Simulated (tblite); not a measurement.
## C$_{7}$H$_{13}$Br$_{3}$: geometry relaxation (part 1 of 2)

- system: C$_{7}$H$_{13}$Br$_{3}$
- method: GFN2-xTB geometry optimisation, gas phase (tblite 0.8.0)

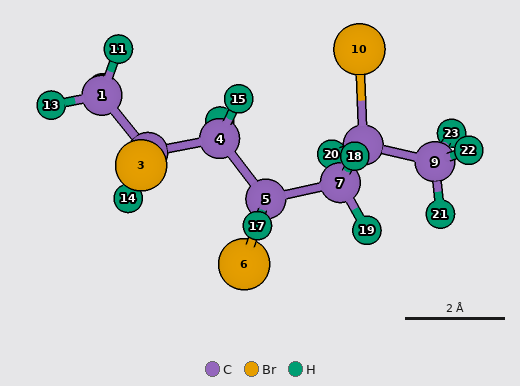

**Figure 1.** The starting structure (ball-and-stick view, seen at a tilt; atoms are numbered from 1 in the order of the input). Bond lengths as drawn: Br–C 1.96 to 1.97 Å, C–C 1.52 to 1.54 Å and C–H 1.08 to 1.11 Å.

### The input
```
{"job": {"xc": "GFN2-xTB", "basis": "xTB", "kind": "relax"}, "charge": 0, "multiplicity": 1}
C      3.463700     0.769300    -0.126900
C      2.487800    -0.383000     0.085800
Br     3.081400    -1.874100    -1.051300
C      1.048900     0.014300    -0.258300
C     -0.015400    -1.012900     0.181900
Br    -0.179300    -1.031100     2.136800
C     -1.413600    -0.792800    -0.434200
C     -2.054600     0.584300    -0.202400
C     -3.577500     0.483600    -0.189500
Br    -1.578700     1.806800    -1.658400
H      3.425600     1.126000    -1.163900
H      3.195900     1.611300     0.527400
H      4.481600     0.481300     0.109300
H      2.594800    -0.754600     1.118100
H      0.979200     0.167200    -1.332400
H      0.830500     0.975000     0.234000
H      0.302000    -2.027500    -0.065400
H     -1.364500    -1.024100    -1.504400
H     -2.073100    -1.563400     0.000700
H     -1.709500     1.066000     0.716100
H     -3.924300    -0.137400     0.642700
H     -3.972200     0.060900    -1.120000
H     -4.033600     1.481900    -0.048800
```

The first line tells a small driver script what to run in tblite; the rest is the geometry in Å.

Machine: 1 CPU thread, shared host.

Launched with:
```bash
OMP_NUM_THREADS=1 python <driver script> task.json out
```

### What the program printed
```
step      E/eV     max force
  0    -922.15537    0.703
  1    -922.18772    0.331
  2    -922.19937    0.213
  3    -922.20484    0.148
  4    -922.20938    0.167
  5    -922.21376    0.173
  6    -922.21779    0.152
  7    -922.22117    0.135
  8    -922.22470    0.149
  9    -922.22889    0.197
 10    -922.23268    0.151
 11    -922.23501    0.094
 12    -922.23645    0.086
 13    -922.23781    0.086
 14    -922.23908    0.082
 15    -922.23981    0.048
 16    -922.24011    0.031
 17    -922.24011    0.031
 18    -922.24022    0.028
 19    -922.24071    0.026
 20    -922.24082    0.026
 21    -922.24126    0.031
 22    -922.24150    0.036
 23    -922.24178    0.033
 24    -922.24198    0.028
 25    -922.24217    0.028
 26    -922.24234    0.030
 27    -922.24251    0.035
 28    -922.24269    0.032
 29    -922.24288    0.029
 30    -922.24308    0.038
 31    -922.24334    0.048
 32    -922.24367    0.050
 33    -922.24400    0.039
 34    -922.24428    0.033
 35    -922.24450    0.037
 36    -922.24471    0.042
 37    -922.24492    0.042
 38    -922.24511    0.033
 39    -922.24527    0.031
 40    -922.24542    0.034
 41    -922.24559    0.032
 42    -922.24577    0.031
 43    -922.24596    0.030
 44    -922.24616    0.039
 45    -922.24634    0.036
 46    -922.24648    0.027
 47    -922.24658    0.019
 48    -922.24666    0.021
 49    -922.24674    0.025
 50    -922.24685    0.032
 51    -922.24698    0.029
 52    -922.24714    0.027
 53    -922.24730    0.028
 54    -922.24743    0.023
 55    -922.24753    0.023
 56    -922.24762    0.020
 57    -922.24772    0.023
 58    -922.24781    0.026
 59    -922.24790    0.023
 60    -922.24797    0.018
 61    -922.24805    0.017
 62    -922.24812    0.020
 63    -922.24820    0.021
 64    -922.24828    0.019
 65    -922.24839    0.022
 66    -922.24852    0.028
 67    -922.24867    0.033
 68    -922.24878    0.024
 69    -922.24884    0.017
 70    -922.24888    0.015
 71    -922.24893    0.014
 72    -922.24897    0.017
 73    -922.24901    0.012
 74    -922.24903    0.008
 75    -922.24904    0.008
 76    -922.24905    0.009
 77    -922.24906    0.010
 78    -922.24907    0.006
 79    -922.24908    0.005
 80    -922.24909    0.005
 81    -922.24909    0.005
 82    -922.24910    0.004
 83    -922.24910    0.004
```

### Trajectory as extended XYZ (Å, eV, eV/Å), 12 frames, from step=0 to step=83
```
23
Properties=species:S:1:pos:R:3:forces:R:3 step=0 energy=-922.15537
C     3.4637    0.7693   -0.1269   -0.3760   0.4400  -0.0400
C     2.4878   -0.3830    0.0858    0.1300   0.3010   0.2940
Br    3.0814   -1.8741   -1.0513   -0.1170  -0.1970  -0.0780
C     1.0489    0.0143   -0.2583   -0.1720  -0.1940   0.5440
C    -0.0154   -1.0129    0.1819    0.0030   0.3720  -0.5960
Br   -0.1793   -1.0311    2.1368    0.0280   0.1100   0.2170
C    -1.4136   -0.7928   -0.4342    0.1360  -0.2490   0.2950
C    -2.0546    0.5843   -0.2024   -0.3800  -0.4800  -0.0630
C    -3.5775    0.4836   -0.1895   -0.3940   0.3520   0.2080
Br   -1.5787    1.8068   -1.6584    0.2190   0.1920  -0.1240
H     3.4256    1.1260   -1.1639    0.0210  -0.1280   0.2410
H     3.1959    1.6113    0.5274    0.0310  -0.2430  -0.1580
H     4.4816    0.4813    0.1093    0.0650  -0.1240  -0.0230
H     2.5948   -0.7546    1.1181   -0.2370   0.0700  -0.2530
H     0.9792    0.1672   -1.3324   -0.0820  -0.0200  -0.1590
H     0.8305    0.9750    0.2340    0.1150  -0.1820  -0.1280
H     0.3020   -2.0275   -0.0654    0.0950  -0.0130  -0.1000
H    -1.3645   -1.0241   -1.5044    0.0780   0.1760   0.0620
H    -2.0731   -1.5634    0.0007    0.0970   0.2640  -0.0210
H    -1.7095    1.0660    0.7161    0.0760  -0.1380  -0.0350
H    -3.9243   -0.1374    0.6427    0.1810   0.0350  -0.1190
H    -3.9722    0.0609   -1.1200    0.2100   0.0850   0.1690
H    -4.0336    1.4819   -0.0488    0.2710  -0.4280  -0.1340
23
Properties=species:S:1:pos:R:3:forces:R:3 step=7 energy=-922.22117
C     3.4460    0.7804   -0.1225   -0.0280  -0.0290  -0.0230
C     2.4760   -0.3695    0.0901   -0.0380   0.0300   0.0380
Br    3.0404   -1.8955   -1.0476   -0.0570   0.0040   0.0360
C     1.0419    0.0164   -0.2549   -0.0630   0.0280   0.0070
C    -0.0113   -1.0011    0.1671   -0.0060   0.0360  -0.0730
Br   -0.1663   -1.0047    2.1501    0.0280   0.0120  -0.0560
C    -1.4074   -0.7999   -0.4304    0.0430  -0.0360  -0.0050
C    -2.0636    0.5606   -0.2097    0.0340  -0.0040   0.0630
C    -3.5807    0.4802   -0.1808    0.0270   0.0310  -0.0450
Br   -1.5353    1.8215   -1.6537    0.0200  -0.0270   0.0750
H     3.4175    1.1217   -1.1568   -0.0420   0.0110   0.0310
H     3.1872    1.6161    0.5302    0.0100  -0.0960  -0.0500
H     4.4636    0.4671    0.1022   -0.0110   0.0060   0.0280
H     2.5488   -0.7476    1.1129   -0.0290   0.0110   0.0020
H     0.9677    0.1607   -1.3348   -0.0260   0.0330  -0.0530
H     0.8376    0.9747    0.2283   -0.0260   0.0570  -0.0310
H     0.3222   -2.0113   -0.0904    0.0040   0.0190   0.0600
H    -1.3502   -0.9982   -1.5037    0.0110  -0.0930  -0.0080
H    -2.0640   -1.5547    0.0153    0.0310  -0.0110  -0.0720
H    -1.6991    1.0228    0.7061    0.0470   0.0560   0.1130
H    -3.9084   -0.1472    0.6509    0.0600   0.0770  -0.0890
H    -3.9556    0.0601   -1.1130   -0.0170  -0.0360   0.0310
H    -4.0120    1.4742   -0.0580    0.0270  -0.0780   0.0200
23
Properties=species:S:1:pos:R:3:forces:R:3 step=15 energy=-922.23981
C     3.4311    0.7705   -0.1239   -0.0130   0.0070  -0.0060
C     2.4471   -0.3603    0.0905   -0.0010  -0.0130   0.0010
Br    2.9811   -1.9130   -1.0249    0.0130   0.0060   0.0130
C     1.0256    0.0413   -0.2721   -0.0390  -0.0170   0.0110
C    -0.0061   -0.9895    0.1558   -0.0190  -0.0090   0.0370
Br   -0.1481   -0.9789    2.1395   -0.0160   0.0060  -0.0050
C    -1.3983   -0.8097   -0.4378    0.0070  -0.0310   0.0040
C    -2.0426    0.5519   -0.1964    0.0140   0.0130  -0.0270
C    -3.5573    0.4777   -0.1837   -0.0080   0.0080  -0.0010
Br   -1.4877    1.8303   -1.6115   -0.0170   0.0110   0.0290
H     3.3928    1.1181   -1.1549    0.0230   0.0070   0.0090
H     3.1753    1.6006    0.5337    0.0260  -0.0050  -0.0140
H     4.4454    0.4503    0.1026    0.0070   0.0010  -0.0130
H     2.4993   -0.7306    1.1175    0.0040   0.0190   0.0010
H     0.9523    0.1812   -1.3529    0.0180  -0.0030  -0.0440
H     0.8173    1.0046    0.2008   -0.0140   0.0010   0.0010
H     0.3461   -1.9965   -0.0837    0.0060   0.0010   0.0030
H    -1.3388   -1.0166   -1.5097   -0.0070   0.0270  -0.0260
H    -2.0510   -1.5719   -0.0022   -0.0040  -0.0090   0.0110
H    -1.6828    0.9983    0.7328    0.0100  -0.0150   0.0210
H    -3.8799   -0.1458    0.6492   -0.0180   0.0200  -0.0030
H    -3.9340    0.0462   -1.1095    0.0170   0.0020  -0.0060
H    -3.9915    1.4688   -0.0626    0.0120  -0.0280   0.0030
23
Properties=species:S:1:pos:R:3:forces:R:3 step=22 energy=-922.24150
C     3.4320    0.7711   -0.1272    0.0140   0.0100   0.0000
C     2.4451   -0.3582    0.0903    0.0140   0.0300   0.0090
Br    2.9865   -1.9124   -1.0169    0.0010  -0.0120   0.0080
C     1.0218    0.0385   -0.2745    0.0070  -0.0050   0.0000
C    -0.0089   -0.9926    0.1566    0.0070  -0.0050   0.0020
Br   -0.1577   -0.9744    2.1396   -0.0010   0.0010  -0.0110
C    -1.3998   -0.8131   -0.4397    0.0110   0.0080  -0.0020
C    -2.0407    0.5496   -0.1931   -0.0240  -0.0050   0.0180
C    -3.5558    0.4766   -0.1847   -0.0130   0.0060   0.0130
Br   -1.4928    1.8386   -1.5980    0.0160   0.0090   0.0120
H     3.4001    1.1222   -1.1572   -0.0160  -0.0130   0.0030
H     3.1851    1.6028    0.5311    0.0000  -0.0030  -0.0050
H     4.4459    0.4465    0.0969   -0.0010  -0.0080  -0.0020
H     2.4983   -0.7214    1.1198   -0.0010   0.0090  -0.0020
H     0.9549    0.1739   -1.3576   -0.0130   0.0010   0.0010
H     0.8093    1.0019    0.1970    0.0030   0.0030  -0.0210
H     0.3474   -1.9988   -0.0793   -0.0100  -0.0090   0.0050
H    -1.3407   -1.0080   -1.5143   -0.0040  -0.0220   0.0040
H    -2.0535   -1.5749   -0.0031    0.0090   0.0050  -0.0340
H    -1.6786    0.9871    0.7399   -0.0140  -0.0010   0.0120
H    -3.8874   -0.1415    0.6485    0.0030  -0.0150  -0.0130
H    -3.9269    0.0457   -1.1138    0.0090   0.0120   0.0240
H    -3.9884    1.4676   -0.0634    0.0020   0.0040  -0.0200
23
Properties=species:S:1:pos:R:3:forces:R:3 step=30 energy=-922.24308
C     3.4362    0.7725   -0.1318    0.0020   0.0130  -0.0090
C     2.4454   -0.3524    0.0927    0.0180   0.0170   0.0110
Br    2.9947   -1.9168   -0.9964   -0.0060  -0.0190   0.0070
C     1.0209    0.0346   -0.2801    0.0180  -0.0020   0.0040
C    -0.0102   -0.9956    0.1555    0.0070   0.0060  -0.0010
Br   -0.1664   -0.9692    2.1368    0.0130   0.0000   0.0020
C    -1.3994   -0.8132   -0.4445   -0.0040   0.0070   0.0080
C    -2.0412    0.5468   -0.1825   -0.0370  -0.0090   0.0040
C    -3.5565    0.4768   -0.1833   -0.0260  -0.0050  -0.0080
Br   -1.4874    1.8538   -1.5678    0.0190   0.0120   0.0040
H     3.3998    1.1206   -1.1622   -0.0070  -0.0060  -0.0130
H     3.2001    1.6084    0.5250   -0.0170  -0.0080   0.0000
H     4.4498    0.4421    0.0876   -0.0150  -0.0030  -0.0060
H     2.4988   -0.7031    1.1262   -0.0210  -0.0070   0.0040
H     0.9525    0.1611   -1.3645    0.0130  -0.0090   0.0040
H     0.8041    1.0024    0.1803    0.0030  -0.0050  -0.0030
H     0.3420   -2.0050   -0.0734    0.0100   0.0090  -0.0090
H    -1.3394   -1.0034   -1.5202    0.0090   0.0260   0.0080
H    -2.0537   -1.5808   -0.0200   -0.0010   0.0050   0.0050
H    -1.6867    0.9738    0.7590    0.0010  -0.0180  -0.0110
H    -3.8979   -0.1432    0.6444    0.0140   0.0020   0.0020
H    -3.9216    0.0477   -1.1147    0.0020  -0.0030  -0.0130
H    -3.9885    1.4690   -0.0692    0.0050  -0.0030   0.0100
```

Run time: the GFN2-xTB geometry optimisation behind this (23 atoms in its input) took 0.84 s of wall time on one thread of Arm Neoverse V2. The machine was shared, so the time is rough.
